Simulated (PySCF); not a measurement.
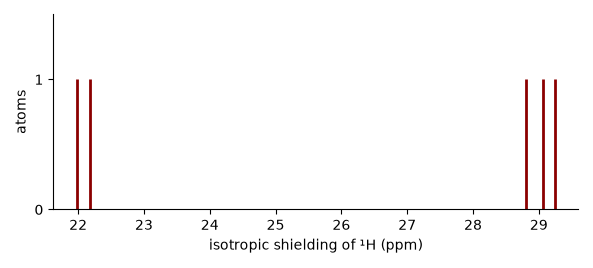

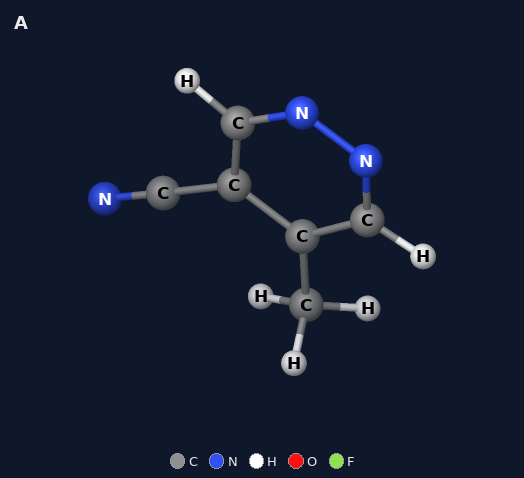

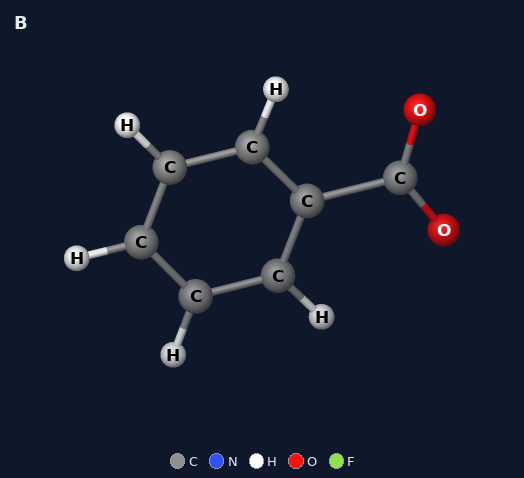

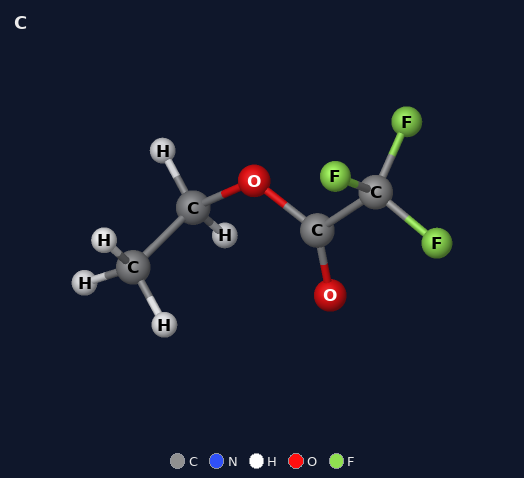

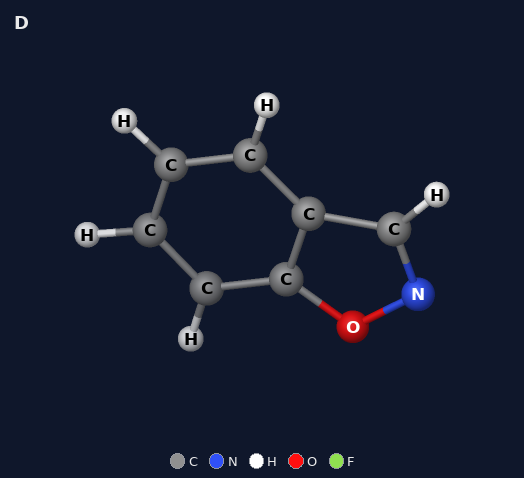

The sticks are computed shieldings of one of the molecules, for one fixed geometry (GFN2-xTB) with near-equal lines merged to their mean. Low shielding means a high chemical shift. Method: GIAO PBE0/pcSseg-1 NMR shielding, non-relativistic, gas phase (PySCF 2.14.0).

> Which molecule gives this pattern?

A, `Cc1cnncc1C#N`. Its 5 H atoms give lines at 21.98, 22.18, 28.81, 29.06, 29.24 ppm.

Timing: 4 timed runs behind this (PBE0/pcSseg-1 NMR shielding; inputs of 14 atoms) took 20 to 41 s of wall time each, on one thread (processor not recorded).
